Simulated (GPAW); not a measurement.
# Property calculation, with input and output: SiNH$_{4}$OF

SiNH$_{4}$OF, computed with PBE0/plane waves, scalar-relativistic datasets (GPAW 26.7.0).

The geometry comes from this level: GFN2-xTB.

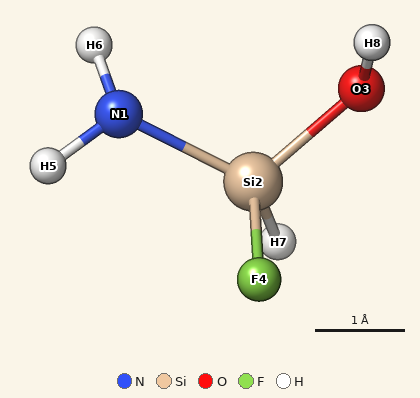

**Figure 1.** The structure as given in the input (ball-and-stick view, seen on its broad side; atoms are numbered from 1 in the order of the input).

**Input file (FH4NOSi.py)**
```python
import numpy as np
from ase.io.zmatrix import parse_zmatrix
from ase.units import Debye
from gpaw import GPAW, PW

# Set up the molecule
molecule = parse_zmatrix("""
N
Si 1 1.717542
O 2 1.612046 1 111.27979
F 2 1.609872 3 110.36459 1 -113.17144
H 1 1.00654 2 118.26639 4 -44.59169
H 1 1.00574 5 110.12076 2 142.10271
H 2 1.445464 4 107.54663 1 -128.9936
H 3 0.954174 2 121.35652 7 -173.24224
""")
molecule.set_cell([14.0, 14.0, 14.0])
molecule.center()
molecule.pbc = True

# GPAW settings
calculator = GPAW(mode=PW(400), xc="PBE0", maxiter=60, txt="FH4NOSi.txt")
molecule.calc = calculator

energy = molecule.get_potential_energy()
print(f"Energy = {energy:.5f} eV")
forces = molecule.get_forces()
print("Forces (eV/Ang)")
for symbol, f in zip(molecule.symbols, forces):
    print(f'{symbol:2} {f[0]:9.4f} {f[1]:9.4f} {f[2]:9.4f}')
dipole = molecule.get_dipole_moment() / Debye
print(f"Dipole = {np.linalg.norm(dipole):.3f} D")
```

Hardware: 1 thread of Intel Xeon (Granite Rapids), 12 GiB of memory available, shared host.

Run as:
```bash
python3 FH4NOSi.py
```

**Output**
```
Energy = -38.04440 eV
Forces (eV/Ang)
N     0.6927    0.2872    0.1290
Si   -0.5889   -0.3096    0.8136
O     0.6489    0.5084   -0.7326
F     0.0829   -0.2771    0.0649
H    -0.3346   -0.5939    0.2009
H    -0.3655    0.3264   -0.5556
H     0.1684   -0.3507   -0.4817
H    -0.3155    0.3963    0.5087
Dipole = 2.182 D
```

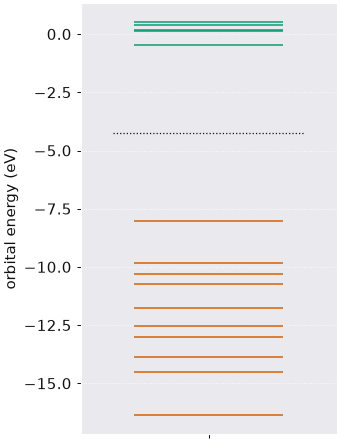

**Figure 2.** Orbital energies near the frontier; the dotted line parts filled from empty levels, and levels within 0.02 eV of each other stand side by side. Highest filled −8.02 eV, lowest empty −0.45 eV, 7.57 eV apart.

**Summary**

```csv
quantity,value
outcome,converged
energy relative to the program's reference atoms,−38.0444 eV
largest force,1.103 eV/Å
HOMO,−8.02 eV
LUMO,−0.45 eV
dipole moment,2.18 D
wall time,2.5 min
peak memory,0.77 GiB
```
